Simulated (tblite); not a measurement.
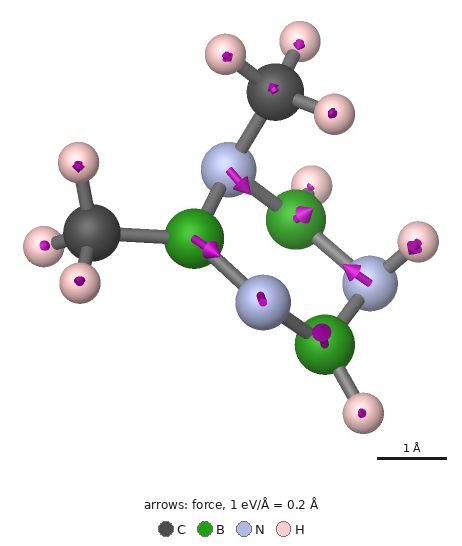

Starting geometry of C₂H₉B₃N₃ (multiplicity 2) with the computed forces as purple arrows. Style: ball-and-stick. Shown at a tilt.

Computed with tblite 0.8.0, GFN2-xTB geometry optimisation, gas phase. 

> Is this structure relaxed? If not, where do the atoms go?

It isn't relaxed: the largest force vector, on an N atom, is 5.97 eV/Å. The final displacements have little in common with the starting forces (cosine between the two patterns 0.26). The largest move after the best rigid fit is that of an H atom, 1.85 Å. By element the largest moves are H 1.85 Å, B 0.99 Å, N 0.81 Å, C 0.78 Å. Among the contacts that change: B–N 1.550 → 1.367 Å, B–N 1.529 → 1.368 Å, B–N 1.540 → 1.411 Å, B–N 1.519 → 1.443 Å. Bond angles that change, for instance: B–N–B 106.9° → 131.0°, B–N–B 108.1° → 122.6°, B–N–H 107.3° → 120.0°. The energy falls by 91.9 kcal/mol in 124 geometry steps. The run took 0.78 s on 1 thread of Arm Neoverse V1, on a shared host.
